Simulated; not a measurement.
## Molecular dynamics of AlH₂ClF (part 1 of 5)

- system: AlH₂ClF, multiplicity 2
- method: UHF/def2-SVP

It belongs to a series of runs on one base structure; here: dynamics from the highest image of the converged band. Figures and captions count atoms from 1; the log counts them from 0 in places.

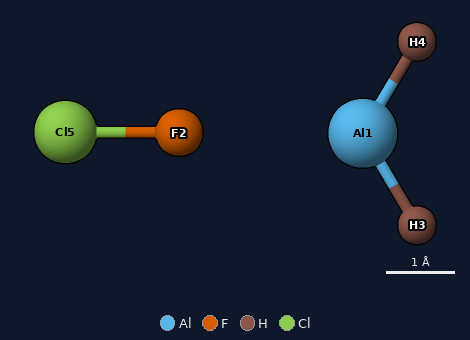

Figure 1. The structure as given in the input (ball-and-stick view, seen on its broad side; atoms are numbered from 1 in the order of the input). Sticks mark near contacts.

The input:
```yaml
crystal:
  periodic: [false, false, false]
  atoms:
    - { symbol: Al, position_ang: [1.0e-05, 0.0, -0.292452] }
    - { symbol: F, position_ang: [7.0e-06, 0.0, 2.457537] }
    - { symbol: H, position_ang: [1.369059, 0.0, -1.103434] }
    - { symbol: H, position_ang: [-1.369069, 0.0, -1.103407] }
    - { symbol: Cl, position_ang: [-7.0e-06, 0.0, 4.161757] }
magnetization:
  spin_polarized: true
  initial_magnetization: 1
basis:
  gaussian: { orbitals: def2-SVP }
hamiltonian:
  xc: hf
md:
  timestep: 0.5
  n_steps: 200
  ensemble: nve
  temperature: 300.0
  initial_velocities: maxwell_boltzmann
  seed: 2722
```

Machine: 1 thread of Arm Neoverse V1, 24 GiB of memory available, shared host.

Command:
```bash
dft run input.yaml --threads 1 --pin off --max-ram 2048MiB --backend cpu --events-out ev --progress --plain --runs-dir out
```

Output:
```
Engine: dft, aarch64-unknown-linux-gnu
Functional definition: HF
  exchange = exact_x
  correlation = 0
592 factors; integrals over basis functions are off by at most 4.4e-4 eV
mean field evaluation 1: about -21808.1350 eV, gradient 1.7e1 eV
mean field evaluation 2: about -21808.2146 eV, gradient 1.7e1 eV
mean field evaluation 4: about -21810.3531 eV, gradient 3.2e0 eV
mean field evaluation 8: about -21811.1137 eV, gradient 7.8e-1 eV
mean field evaluation 16: about -21811.1472 eV, gradient 1.9e-4 eV
mean field evaluation 32: about -21803.2753 eV, gradient 1.6e1 eV
mean field evaluation 64: about -21805.1148 eV, gradient 7.8e0 eV
mean field -21811.14724456 eV, -801.5448771108 hartree, gradient 1.3e-5 eV, S^2 0.820750; 0 other end points of the search recorded, 0 dependent functions left out
the calculation of the forces begins
reference -21811.14724456 eV, -801.5448771108 hartree; 21, 20 occupied and 39, 40 virtual orbitals, 592 factors
md step     0: t =     0.00 fs  T =   300.0 K  F+E_penalty+E_count = -21811.14724456 eV  E_kin = 0.116334 eV  conserved = -21811.03091056 eV  (165 SCF iters)
these checks for a lower state are left out or cut short: starts, cluster_reference, orbital_swaps, neighbouring_geometries, increment
592 factors; integrals over basis functions are off by at most 4.5e-4 eV
mean field -21811.14592393 eV, -801.5448285789 hartree, gradient 2.4e-5 eV, S^2 0.822480; 0 other end points of the search recorded, 0 dependent functions left out
the calculation of the forces begins
reference -21811.14592393 eV, -801.5448285789 hartree; 21, 20 occupied and 39, 40 virtual orbitals, 592 factors
md step     1: t =     0.50 fs  T =   296.6 K  F+E_penalty+E_count = -21811.14592393 eV  E_kin = 0.115031 eV  conserved = -21811.03089295 eV  (66 SCF iters)
[... from here on the SCF iterations and repeated set-up lines of each step are left out, up to the last step ...]
md step     2: t =     1.00 fs  T =   286.9 K  F+E_penalty+E_count = -21811.14210867 eV  E_kin = 0.111250 eV  conserved = -21811.03085818 eV  (66 SCF iters)
md step     3: t =     1.50 fs  T =   272.1 K  F+E_penalty+E_count = -21811.13632362 eV  E_kin = 0.105512 eV  conserved = -21811.03081203 eV  (66 SCF iters)
md step     4: t =     2.00 fs  T =   254.1 K  F+E_penalty+E_count = -21811.12928104 eV  E_kin = 0.098520 eV  conserved = -21811.03076062 eV  (66 SCF iters)
md step     5: t =     2.50 fs  T =   234.9 K  F+E_penalty+E_count = -21811.12178414 eV  E_kin = 0.091074 eV  conserved = -21811.03070966 eV  (67 SCF iters)
md step     6: t =     3.00 fs  T =   216.5 K  F+E_penalty+E_count = -21811.11463570 eV  E_kin = 0.083972 eV  conserved = -21811.03066404 eV  (64 SCF iters)
md step     7: t =     3.50 fs  T =   201.0 K  F+E_penalty+E_count = -21811.10855919 eV  E_kin = 0.077932 eV  conserved = -21811.03062747 eV  (54 SCF iters)
md step     8: t =     4.00 fs  T =   189.6 K  F+E_penalty+E_count = -21811.10413651 eV  E_kin = 0.073534 eV  conserved = -21811.03060271 eV  (63 SCF iters)
md step     9: t =     4.50 fs  T =   183.5 K  F+E_penalty+E_count = -21811.10176273 eV  E_kin = 0.071171 eV  conserved = -21811.03059143 eV  (55 SCF iters)
md step    10: t =     5.00 fs  T =   183.2 K  F+E_penalty+E_count = -21811.10161818 eV  E_kin = 0.071024 eV  conserved = -21811.03059430 eV  (50 SCF iters)
md step    11: t =     5.50 fs  T =   188.4 K  F+E_penalty+E_count = -21811.10365721 eV  E_kin = 0.073046 eV  conserved = -21811.03061103 eV  (63 SCF iters)
md step    12: t =     6.00 fs  T =   198.5 K  F+E_penalty+E_count = -21811.10761323 eV  E_kin = 0.076973 eV  conserved = -21811.03064035 eV  (53 SCF iters)
md step    13: t =     6.50 fs  T =   212.3 K  F+E_penalty+E_count = -21811.11302065 eV  E_kin = 0.082341 eV  conserved = -21811.03067987 eV  (65 SCF iters)
md step    14: t =     7.00 fs  T =   228.3 K  F+E_penalty+E_count = -21811.11925437 eV  E_kin = 0.088528 eV  conserved = -21811.03072620 eV  (71 SCF iters)
md step    15: t =     7.50 fs  T =   244.5 K  F+E_penalty+E_count = -21811.12558704 eV  E_kin = 0.094812 eV  conserved = -21811.03077472 eV  (70 SCF iters)
md step    16: t =     8.00 fs  T =   259.0 K  F+E_penalty+E_count = -21811.13126449 eV  E_kin = 0.100445 eV  conserved = -21811.03081980 eV  (61 SCF iters)
md step    17: t =     8.50 fs  T =   270.1 K  F+E_penalty+E_count = -21811.13559594 eV  E_kin = 0.104741 eV  conserved = -21811.03085520 eV  (59 SCF iters)
md step    18: t =     9.00 fs  T =   276.4 K  F+E_penalty+E_count = -21811.13805294 eV  E_kin = 0.107178 eV  conserved = -21811.03087471 eV  (66 SCF iters)
md step    19: t =     9.50 fs  T =   277.2 K  F+E_penalty+E_count = -21811.13836604 eV  E_kin = 0.107493 eV  conserved = -21811.03087312 eV  (66 SCF iters)
md step    20: t =    10.00 fs  T =   272.7 K  F+E_penalty+E_count = -21811.13660335 eV  E_kin = 0.105756 eV  conserved = -21811.03084751 eV  (66 SCF iters)
md step    21: t =    10.50 fs  T =   264.1 K  F+E_penalty+E_count = -21811.13321184 eV  E_kin = 0.102413 eV  conserved = -21811.03079839 eV  (65 SCF iters)
md step    22: t =    11.00 fs  T =   253.4 K  F+E_penalty+E_count = -21811.12900370 eV  E_kin = 0.098273 eV  conserved = -21811.03073092 eV  (61 SCF iters)
md step    23: t =    11.50 fs  T =   243.5 K  F+E_penalty+E_count = -21811.12507431 eV  E_kin = 0.094420 eV  conserved = -21811.03065397 eV  (66 SCF iters)
md step    24: t =    12.00 fs  T =   237.4 K  F+E_penalty+E_count = -21811.12265693 eV  E_kin = 0.092077 eV  conserved = -21811.03058007 eV  (61 SCF iters)
md step    25: t =    12.50 fs  T =   238.3 K  F+E_penalty+E_count = -21811.12292953 eV  E_kin = 0.092408 eV  conserved = -21811.03052176 eV  (78 SCF iters)
md step    26: t =    13.00 fs  T =   248.4 K  F+E_penalty+E_count = -21811.12681558 eV  E_kin = 0.096326 eV  conserved = -21811.03048976 eV  (66 SCF iters)
md step    27: t =    13.50 fs  T =   269.0 K  F+E_penalty+E_count = -21811.13482099 eV  E_kin = 0.104332 eV  conserved = -21811.03048946 eV  (56 SCF iters)
md step    28: t =    14.00 fs  T =   300.3 K  F+E_penalty+E_count = -21811.14695222 eV  E_kin = 0.116433 eV  conserved = -21811.03051955 eV  (67 SCF iters)
md step    29: t =    14.50 fs  T =   340.8 K  F+E_penalty+E_count = -21811.16273792 eV  E_kin = 0.132166 eV  conserved = -21811.03057215 eV  (70 SCF iters)
md step    30: t =    15.00 fs  T =   388.7 K  F+E_penalty+E_count = -21811.18135072 eV  E_kin = 0.150716 eV  conserved = -21811.03063473 eV  (62 SCF iters)
md step    31: t =    15.50 fs  T =   441.2 K  F+E_penalty+E_count = -21811.20180012 eV  E_kin = 0.171106 eV  conserved = -21811.03069370 eV  (74 SCF iters)
md step    32: t =    16.00 fs  T =   496.2 K  F+E_penalty+E_count = -21811.22314924 eV  E_kin = 0.192413 eV  conserved = -21811.03073634 eV  (72 SCF iters)
md step    33: t =    16.50 fs  T =   551.8 K  F+E_penalty+E_count = -21811.24471342 eV  E_kin = 0.213960 eV  conserved = -21811.03075338 eV  (71 SCF iters)
md step    34: t =    17.00 fs  T =   607.2 K  F+E_penalty+E_count = -21811.26620632 eV  E_kin = 0.235466 eV  conserved = -21811.03074021 eV  (64 SCF iters)
md step    35: t =    17.50 fs  T =   663.1 K  F+E_penalty+E_count = -21811.28781895 eV  E_kin = 0.257123 eV  conserved = -21811.03069576 eV  (72 SCF iters)
md step    36: t =    18.00 fs  T =   721.1 K  F+E_penalty+E_count = -21811.31023890 eV  E_kin = 0.279617 eV  conserved = -21811.03062151 eV  (69 SCF iters)
md step    37: t =    18.50 fs  T =   784.2 K  F+E_penalty+E_count = -21811.33462744 eV  E_kin = 0.304108 eV  conserved = -21811.03051986 eV  (77 SCF iters)
md step    38: t =    19.00 fs  T =   856.6 K  F+E_penalty+E_count = -21811.36258210 eV  E_kin = 0.332191 eV  conserved = -21811.03039146 eV  (78 SCF iters)
md step    39: t =    19.50 fs  T =   943.5 K  F+E_penalty+E_count = -21811.39611953 eV  E_kin = 0.365887 eV  conserved = -21811.03023264 eV  (71 SCF iters)
md step    40: t =    20.00 fs  T =  1051.3 K  F+E_penalty+E_count = -21811.43771784 eV  E_kin = 0.407685 eV  conserved = -21811.03003246 eV  (75 SCF iters)
md step    41: t =    20.50 fs  T =  1187.9 K  F+E_penalty+E_count = -21811.49044488 eV  E_kin = 0.460661 eV  conserved = -21811.02978358 eV  (72 SCF iters)
md step    42: t =    21.00 fs  T =  1362.6 K  F+E_penalty+E_count = -21811.55796745 eV  E_kin = 0.528392 eV  conserved = -21811.02957585 eV  (69 SCF iters)
md step    43: t =    21.50 fs  T =  1582.6 K  F+E_penalty+E_count = -21811.64333998 eV  E_kin = 0.613691 eV  conserved = -21811.02964906 eV  (70 SCF iters)
md step    44: t =    22.00 fs  T =  1848.4 K  F+E_penalty+E_count = -21811.74665823 eV  E_kin = 0.716763 eV  conserved = -21811.02989553 eV  (75 SCF iters)
md step    45: t =    22.50 fs  T =  2154.4 K  F+E_penalty+E_count = -21811.86558522 eV  E_kin = 0.835437 eV  conserved = -21811.03014776 eV  (67 SCF iters)
md step    46: t =    23.00 fs  T =  2493.0 K  F+E_penalty+E_count = -21811.99712786 eV  E_kin = 0.966742 eV  conserved = -21811.03038636 eV  (68 SCF iters)
md step    47: t =    23.50 fs  T =  2856.1 K  F+E_penalty+E_count = -21812.13814801 eV  E_kin = 1.107535 eV  conserved = -21811.03061341 eV  (65 SCF iters)
md step    48: t =    24.00 fs  T =  3235.5 K  F+E_penalty+E_count = -21812.28547486 eV  E_kin = 1.254651 eV  conserved = -21811.03082377 eV  (212 SCF iters)
md step    49: t =    24.50 fs  T =  3623.3 K  F+E_penalty+E_count = -21812.43606441 eV  E_kin = 1.405059 eV  conserved = -21811.03100568 eV  (65 SCF iters)
md step    50: t =    25.00 fs  T =  4012.8 K  F+E_penalty+E_count = -21812.58723004 eV  E_kin = 1.556086 eV  conserved = -21811.03114446 eV  (71 SCF iters)
md step    51: t =    25.50 fs  T =  4398.6 K  F+E_penalty+E_count = -21812.73690521 eV  E_kin = 1.705680 eV  conserved = -21811.03122510 eV  (72 SCF iters)
md step    52: t =    26.00 fs  T =  4777.6 K  F+E_penalty+E_count = -21812.88389050 eV  E_kin = 1.852653 eV  conserved = -21811.03123708 eV  (71 SCF iters)
md step    53: t =    26.50 fs  T =  5149.4 K  F+E_penalty+E_count = -21813.02802145 eV  E_kin = 1.996842 eV  conserved = -21811.03117907 eV  (70 SCF iters)
md step    54: t =    27.00 fs  T =  5516.3 K  F+E_penalty+E_count = -21813.17019130 eV  E_kin = 2.139130 eV  conserved = -21811.03106160 eV  (68 SCF iters)
md step    55: t =    27.50 fs  T =  5882.9 K  F+E_penalty+E_count = -21813.31218307 eV  E_kin = 2.281274 eV  conserved = -21811.03090913 eV  (68 SCF iters)
md step    56: t =    28.00 fs  T =  6254.9 K  F+E_penalty+E_count = -21813.45630002 eV  E_kin = 2.425544 eV  conserved = -21811.03075558 eV  (68 SCF iters)
md step    57: t =    28.50 fs  T =  6638.3 K  F+E_penalty+E_count = -21813.60485258 eV  E_kin = 2.574217 eV  conserved = -21811.03063604 eV  (64 SCF iters)
md step    58: t =    29.00 fs  T =  7037.6 K  F+E_penalty+E_count = -21813.75962154 eV  E_kin = 2.729044 eV  conserved = -21811.03057792 eV  (69 SCF iters)
md step    59: t =    29.50 fs  T =  7454.9 K  F+E_penalty+E_count = -21813.92144242 eV  E_kin = 2.890850 eV  conserved = -21811.03059277 eV  (70 SCF iters)
md step    60: t =    30.00 fs  T =  7889.4 K  F+E_penalty+E_count = -21814.09003303 eV  E_kin = 3.059360 eV  conserved = -21811.03067339 eV  (61 SCF iters)
md step    61: t =    30.50 fs  T =  8338.0 K  F+E_penalty+E_count = -21814.26410678 eV  E_kin = 3.233309 eV  conserved = -21811.03079776 eV  (69 SCF iters)
md step    62: t =    31.00 fs  T =  8795.7 K  F+E_penalty+E_count = -21814.44171411 eV  E_kin = 3.410778 eV  conserved = -21811.03093658 eV  (62 SCF iters)
md step    63: t =    31.50 fs  T =  9256.9 K  F+E_penalty+E_count = -21814.62068811 eV  E_kin = 3.589622 eV  conserved = -21811.03106596 eV  (62 SCF iters)
md step    64: t =    32.00 fs  T =  9716.5 K  F+E_penalty+E_count = -21814.79903621 eV  E_kin = 3.767865 eV  conserved = -21811.03117095 eV  (63 SCF iters)
md step    65: t =    32.50 fs  T = 10170.5 K  F+E_penalty+E_count = -21814.97518083 eV  E_kin = 3.943929 eV  conserved = -21811.03125226 eV  (60 SCF iters)
md step    66: t =    33.00 fs  T = 10616.0 K  F+E_penalty+E_count = -21815.14798670 eV  E_kin = 4.116665 eV  conserved = -21811.03132217 eV  (60 SCF iters)
md step    67: t =    33.50 fs  T = 11050.6 K  F+E_penalty+E_count = -21815.31659900 eV  E_kin = 4.285195 eV  conserved = -21811.03140373 eV  (60 SCF iters)
md step    68: t =    34.00 fs  T = 11472.0 K  F+E_penalty+E_count = -21815.48015730 eV  E_kin = 4.448607 eV  conserved = -21811.03154980 eV  (58 SCF iters)
md step    69: t =    34.50 fs  T = 11876.7 K  F+E_penalty+E_count = -21815.63729953 eV  E_kin = 4.605559 eV  conserved = -21811.03174066 eV  (58 SCF iters)
md step    70: t =    35.00 fs  T = 12259.1 K  F+E_penalty+E_count = -21815.78588346 eV  E_kin = 4.753852 eV  conserved = -21811.03203154 eV  (59 SCF iters)
md step    71: t =    35.50 fs  T = 12610.3 K  F+E_penalty+E_count = -21815.92246710 eV  E_kin = 4.890016 eV  conserved = -21811.03245146 eV  (58 SCF iters)
md step    72: t =    36.00 fs  T = 12916.9 K  F+E_penalty+E_count = -21816.04194719 eV  E_kin = 5.008922 eV  conserved = -21811.03302564 eV  (85 SCF iters)
md step    73: t =    36.50 fs  T = 13160.7 K  F+E_penalty+E_count = -21816.13724142 eV  E_kin = 5.103468 eV  conserved = -21811.03377388 eV  (58 SCF iters)
md step    74: t =    37.00 fs  T = 13317.8 K  F+E_penalty+E_count = -21816.19908057 eV  E_kin = 5.164375 eV  conserved = -21811.03470569 eV  (83 SCF iters)
md step    75: t =    37.50 fs  T = 13358.5 K  F+E_penalty+E_count = -21816.21598326 eV  E_kin = 5.180173 eV  conserved = -21811.03580989 eV  (61 SCF iters)
md step    76: t =    38.00 fs  T = 13248.5 K  F+E_penalty+E_count = -21816.17454580 eV  E_kin = 5.137500 eV  conserved = -21811.03704544 eV  (62 SCF iters)
md step    77: t =    38.50 fs  T = 12950.4 K  F+E_penalty+E_count = -21816.06021890 eV  E_kin = 5.021897 eV  conserved = -21811.03832160 eV  (63 SCF iters)
md step    78: t =    39.00 fs  T = 12428.0 K  F+E_penalty+E_count = -21815.85881815 eV  E_kin = 4.819338 eV  conserved = -21811.03948016 eV  (63 SCF iters)
md step    79: t =    39.50 fs  T = 11652.8 K  F+E_penalty+E_count = -21815.55905822 eV  E_kin = 4.518734 eV  conserved = -21811.04032384 eV  (89 SCF iters)
md step    80: t =    40.00 fs  T = 10613.1 K  F+E_penalty+E_count = -21815.15598858 eV  E_kin = 4.115534 eV  conserved = -21811.04045455 eV  (90 SCF iters)
md step    81: t =    40.50 fs  T =  9325.5 K  F+E_penalty+E_count = -21814.65580413 eV  E_kin = 3.616252 eV  conserved = -21811.03955221 eV  (47 SCF iters)
md step    82: t =    41.00 fs  T =  7847.7 K  F+E_penalty+E_count = -21814.08066352 eV  E_kin = 3.043166 eV  conserved = -21811.03749754 eV  (47 SCF iters)
md step    83: t =    41.50 fs  T =  6285.9 K  F+E_penalty+E_count = -21813.47154940 eV  E_kin = 2.437527 eV  conserved = -21811.03402201 eV  (47 SCF iters)
md step    84: t =    42.00 fs  T =  4793.9 K  F+E_penalty+E_count = -21812.88859596 eV  E_kin = 1.858964 eV  conserved = -21811.02963154 eV  (47 SCF iters)
md step    85: t =    42.50 fs  T =  3555.4 K  F+E_penalty+E_count = -21812.40392118 eV  E_kin = 1.378708 eV  conserved = -21811.02521301 eV  (47 SCF iters)
md step    86: t =    43.00 fs  T =  2749.1 K  F+E_penalty+E_count = -21812.08800027 eV  E_kin = 1.066046 eV  conserved = -21811.02195428 eV  (46 SCF iters)
md step    87: t =    43.50 fs  T =  2504.2 K  F+E_penalty+E_count = -21811.99195634 eV  E_kin = 0.971085 eV  conserved = -21811.02087176 eV  (47 SCF iters)
md step    88: t =    44.00 fs  T =  2863.4 K  F+E_penalty+E_count = -21812.13268345 eV  E_kin = 1.110376 eV  conserved = -21811.02230741 eV  (47 SCF iters)
md step    89: t =    44.50 fs  T =  3770.5 K  F+E_penalty+E_count = -21812.48787637 eV  E_kin = 1.462128 eV  conserved = -21811.02574867 eV  (47 SCF iters)
md step    90: t =    45.00 fs  T =  5088.8 K  F+E_penalty+E_count = -21813.00344496 eV  E_kin = 1.973328 eV  conserved = -21811.03011734 eV  (48 SCF iters)
md step    91: t =    45.50 fs  T =  6640.4 K  F+E_penalty+E_count = -21813.60931790 eV  E_kin = 2.575023 eV  conserved = -21811.03429445 eV  (79 SCF iters)
md step    92: t =    46.00 fs  T =  8248.8 K  F+E_penalty+E_count = -21814.23623215 eV  E_kin = 3.198707 eV  conserved = -21811.03752490 eV  (75 SCF iters)
md step    93: t =    46.50 fs  T =  9768.6 K  F+E_penalty+E_count = -21814.82749218 eV  E_kin = 3.788073 eV  conserved = -21811.03941885 eV  (51 SCF iters)
md step    94: t =    47.00 fs  T = 11099.5 K  F+E_penalty+E_count = -21815.34444827 eV  E_kin = 4.304179 eV  conserved = -21811.04026914 eV  (87 SCF iters)
md step    95: t =    47.50 fs  T = 12185.4 K  F+E_penalty+E_count = -21815.76547696 eV  E_kin = 4.725250 eV  conserved = -21811.04022693 eV  (88 SCF iters)
md step    96: t =    48.00 fs  T = 13006.2 K  F+E_penalty+E_count = -21816.08307859 eV  E_kin = 5.043527 eV  conserved = -21811.03955150 eV  (88 SCF iters)
md step    97: t =    48.50 fs  T = 13567.4 K  F+E_penalty+E_count = -21816.29975613 eV  E_kin = 5.261175 eV  conserved = -21811.03858067 eV  (88 SCF iters)
md step    98: t =    49.00 fs  T = 13890.7 K  F+E_penalty+E_count = -21816.42401457 eV  E_kin = 5.386548 eV  conserved = -21811.03746652 eV  (91 SCF iters)
md step    99: t =    49.50 fs  T = 14006.1 K  F+E_penalty+E_count = -21816.46763852 eV  E_kin = 5.431304 eV  conserved = -21811.03633474 eV  (89 SCF iters)
md step   100: t =    50.00 fs  T = 13947.1 K  F+E_penalty+E_count = -21816.44368047 eV  E_kin = 5.408403 eV  conserved = -21811.03527793 eV  (89 SCF iters)
md step   101: t =    50.50 fs  T = 13747.0 K  F+E_penalty+E_count = -21816.36512799 eV  E_kin = 5.330827 eV  conserved = -21811.03430122 eV  (62 SCF iters)
md step   102: t =    51.00 fs  T = 13437.6 K  F+E_penalty+E_count = -21816.24426098 eV  E_kin = 5.210820 eV  conserved = -21811.03344084 eV  (62 SCF iters)
md step   103: t =    51.50 fs  T = 13047.3 K  F+E_penalty+E_count = -21816.09216835 eV  E_kin = 5.059466 eV  conserved = -21811.03270200 eV  (89 SCF iters)
md step   104: t =    52.00 fs  T = 12601.2 K  F+E_penalty+E_count = -21815.91856029 eV  E_kin = 4.886477 eV  conserved = -21811.03208286 eV  (65 SCF iters)
md step   105: t =    52.50 fs  T = 12120.6 K  F+E_penalty+E_count = -21815.73168851 eV  E_kin = 4.700111 eV  conserved = -21811.03157796 eV  (67 SCF iters)
md step   106: t =    53.00 fs  T = 11623.0 K  F+E_penalty+E_count = -21815.53834324 eV  E_kin = 4.507164 eV  conserved = -21811.03117966 eV  (67 SCF iters)
md step   107: t =    53.50 fs  T = 11122.3 K  F+E_penalty+E_count = -21815.34389814 eV  E_kin = 4.313019 eV  conserved = -21811.03087964 eV  (67 SCF iters)
md step   108: t =    54.00 fs  T = 10629.0 K  F+E_penalty+E_count = -21815.15238303 eV  E_kin = 4.121715 eV  conserved = -21811.03066829 eV  (84 SCF iters)
md step   109: t =    54.50 fs  T = 10150.2 K  F+E_penalty+E_count = -21814.96657890 eV  E_kin = 3.936042 eV  conserved = -21811.03053677 eV  (85 SCF iters)
md step   110: t =    55.00 fs  T =  9690.2 K  F+E_penalty+E_count = -21814.78812506 eV  E_kin = 3.757650 eV  conserved = -21811.03047530 eV  (87 SCF iters)
md step   111: t =    55.50 fs  T =  9250.5 K  F+E_penalty+E_count = -21814.61764596 eV  E_kin = 3.587172 eV  conserved = -21811.03047398 eV  (310 SCF iters)
md step   112: t =    56.00 fs  T =  8830.7 K  F+E_penalty+E_count = -21814.45489759 eV  E_kin = 3.424377 eV  conserved = -21811.03052046 eV  (89 SCF iters)
md step   113: t =    56.50 fs  T =  8428.4 K  F+E_penalty+E_count = -21814.29894779 eV  E_kin = 3.268347 eV  conserved = -21811.03060076 eV  (60 SCF iters)
md step   114: t =    57.00 fs  T =  8039.9 K  F+E_penalty+E_count = -21814.14839432 eV  E_kin = 3.117697 eV  conserved = -21811.03069771 eV  (91 SCF iters)
md step   115: t =    57.50 fs  T =  7661.1 K  F+E_penalty+E_count = -21814.00163057 eV  E_kin = 2.970839 eV  conserved = -21811.03079144 eV  (62 SCF iters)
md step   116: t =    58.00 fs  T =  7288.4 K  F+E_penalty+E_count = -21813.85715257 eV  E_kin = 2.826292 eV  conserved = -21811.03086074 eV  (61 SCF iters)
md step   117: t =    58.50 fs  T =  6918.9 K  F+E_penalty+E_count = -21813.71388639 eV  E_kin = 2.683001 eV  conserved = -21811.03088550 eV  (62 SCF iters)
```

Time and hardware: the run behind this (5 atoms in its input) took 3.1 min of wall time on one thread of Arm Neoverse V1. The machine was shared with other jobs. The program was a development build.
